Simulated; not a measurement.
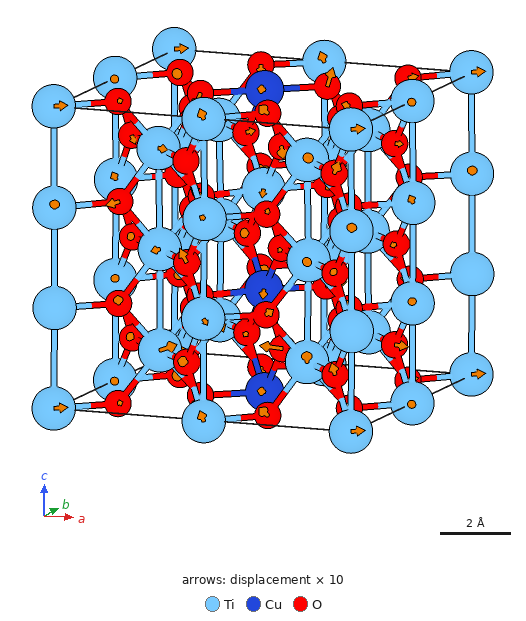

A relaxation of a defect cell of composition Ti₂₂Cu₂O₄₈. The starting structure is drawn; orange arrows show the displacements, magnified 10 times.

The picture is a ball-and-stick view of the cell of the calculation, seen slightly off an axis.

The atoms of the start lie slightly off their symmetric places, so part of the fall in energy undoes that.

Level of theory: DFT, PBEsol, PAW, plane waves. Settings: plane-wave cutoff 420 eV; k-point mesh 1 × 1 × 1; mesh shifted by (0.25, 0.25, 0.25); collinear spin; atoms relaxed in a fixed cell; force threshold 0.03 eV/Å; at most 80 steps.

> What happened in the run?

After 7 geometry steps the energy has fallen by 0.650 eV per cell of the calculation. Largest force component: 1.1 eV/Å at the start, 0.028 eV/Å at the end. The atom that moves furthest is an O atom (0.077 Å along −a). Largest moves by element: O 0.077 Å, Ti 0.070 Å, Cu 0.034 Å. The cell stays as it was. Some distances before and after: O–Ti 2.004 → 1.907 Å, Cu–O 1.985 → 1.913 Å, O–Ti 2.010 → 1.941 Å, O–Ti 1.982 → 1.922 Å. Bond angles that change, for instance: Ti–O–Cu 133.1° → 128.5°, Ti–O–Cu 133.9° → 130.4°, Ti–O–Ti 101.6° → 98.4°. Cost: 8.2 s on 1 × NVIDIA GB200 with 8 threads of Arm Neoverse-V2, peak memory 1.9 GiB.
